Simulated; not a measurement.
## Electronic structure of C4H11Al···CH4 in real space

```tsv
atom	x (Å)	y (Å)	z (Å)
Al	0.2296	-0.9383	-0.5674
C	-0.1206	-0.5534	2.4512
H	-1.0847	-0.0247	2.4528
H	0.2078	-0.7425	3.4847
H	0.6436	0.0714	1.9578
C	2.1283	-0.3515	-0.6522
H	2.7252	-0.9630	0.0540
H	2.5001	-0.6574	-1.6541
C	2.4149	1.1473	-0.4363
H	3.4865	1.3930	-0.5616
H	1.8505	1.7787	-1.1461
H	2.1281	1.4785	0.5793
C	-1.3033	0.2837	-0.9085
H	-2.1520	0.0027	-0.2551
H	-1.0421	1.3247	-0.6384
C	-1.7628	0.2329	-2.3848
H	-2.6344	0.8881	-2.5730
H	-0.9655	0.5594	-3.0778
H	-2.0595	-0.7876	-2.6892
H	-0.0620	-2.5277	-0.4717
H	-0.2348	-1.5313	1.9492
```

These are results of RKS PBE/6-31G* in the program, not measurements.

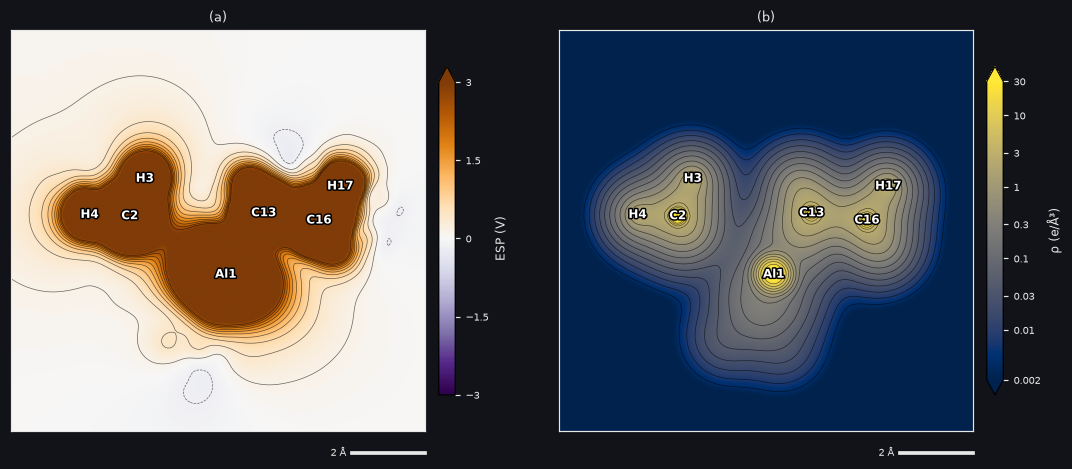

Figure 1. (a) electrostatic potential; (b) electron density on the plane of atoms H3, C2 and H4.

Q: Describe what can be read from this map.

A: The plane passes through Al, C and H nuclei. C–C (1.55 Å): ρ at the midpoint is about 1.5 e/Å³. C–Al (1.99 Å): ρ at the midpoint is about 0.69 e/Å³. C–H (1.10 Å): ρ is about 1.9 e/Å³ halfway. The potential has no marked negative region in this plane.

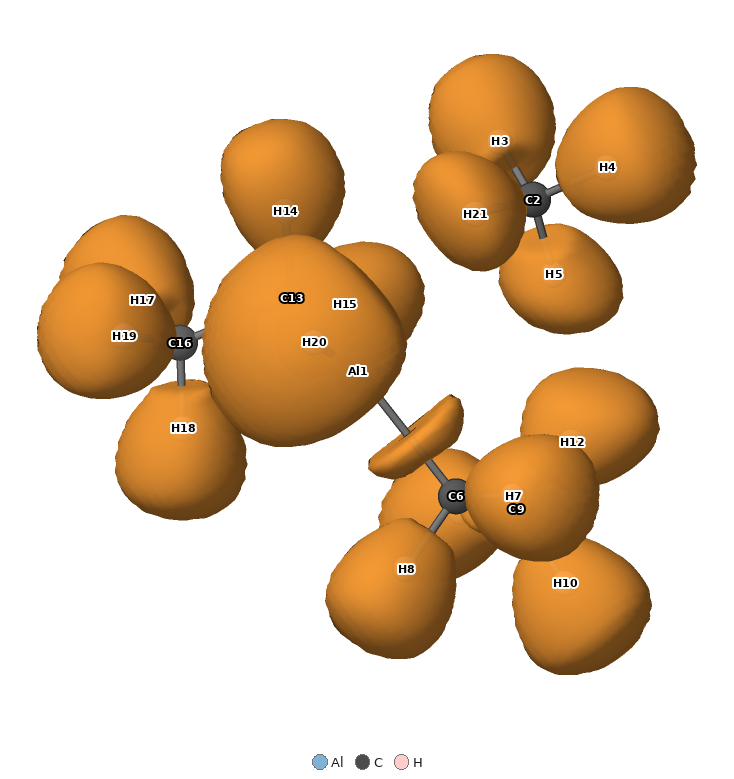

Figure 2. Isosurface of the ELF at 0.85 (orange), seen at a tilt. Core shells and regions of very low density are left out.

Q: Identify the bonds, lone pairs and shells in this picture.

A: The ELF exceeds this value in two regions between bonded Al–C atoms (shared pairs), two regions between bonded C–C atoms (shared pairs) and 15 regions around hydrogen nuclei.


Al1···H21 (2.63 Å): the ELF climbs to about 1 towards the hydrogen. C–C (1.54 Å): the ELF peaks at about 0.95 between the atoms, as expected for a shared electron pair.

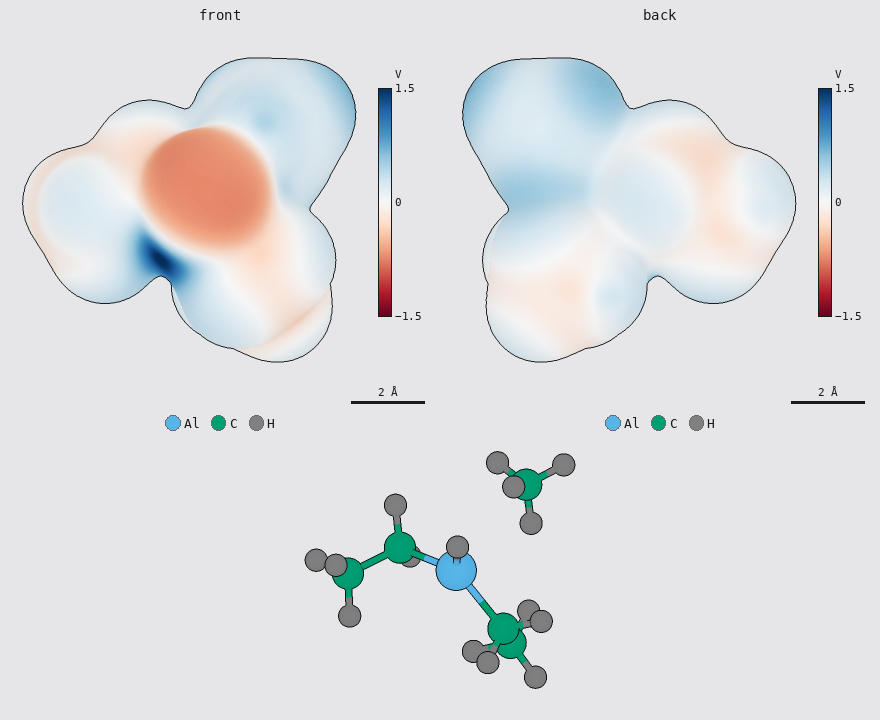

Figure 3. The molecular electrostatic potential painted on the density surface at 0.001 e/bohr³, seen from the front and from behind; red is negative and blue positive. The bare structure is drawn below in the same view.

Q: Where is the surface potential most negative and most positive?

A: The most negative region (about −0.7 V, or −16 kcal/mol for a unit charge) lies over H20, the most positive (about +1.3 V, or +30 kcal/mol for a unit charge) over Al1.

Cost: the PBE/6-31G* relaxation behind this (21 atoms in its input) took 63 s (wall time) on 4 threads of Arm Neoverse V2, with a peak memory of 0.19 GiB. Launch command: `dft run input.yaml --threads 4 --pin off --max-ram 5120MiB --backend cpu --events-out ev --progress --plain --runs-dir out`. The host was shared, so the time is rough. The program was a development build.
